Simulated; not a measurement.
# 68SiO₂–32ZnO (mol %) glass: distribution of bond angles

A 68SiO₂–32ZnO (mol %) glass at 3.05 g/cm³. 212 atoms were held at 4000 K as a melt, then quenched to 300 K at 100 K/ps, with the pair potential of Pedone and co-workers (2006); the structure is a snapshot at 300 K.

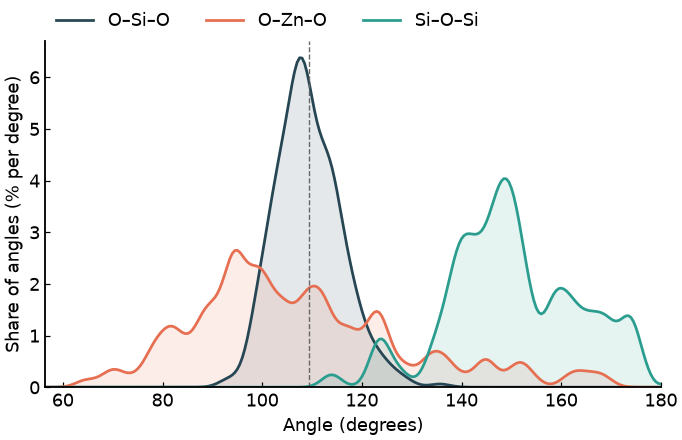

The O–Si–O angles average 109.3° with a standard deviation of 6.5°; every Si atom has four neighbours, and a regular tetrahedron has 109.5° (dashed). The O–Zn–O angles average 107.7° with a standard deviation of 21.5°; 17 of the 25 Zn atoms have four neighbours, 4 three, 3 five and 1 six, counted to 2.5 Å. The Si–O–Si angles average 150.1° with a standard deviation of 13.2°. The curves are smoothed by 2°.

Values given without a source come from calculations.

Cost of the run (SCF, PBE, Zn25Si54O133, 212 atoms, k-mesh 1×1×1, cutoff 420 eV): 2 min of wall time on 4 threads of Arm Neoverse V1, shared host.
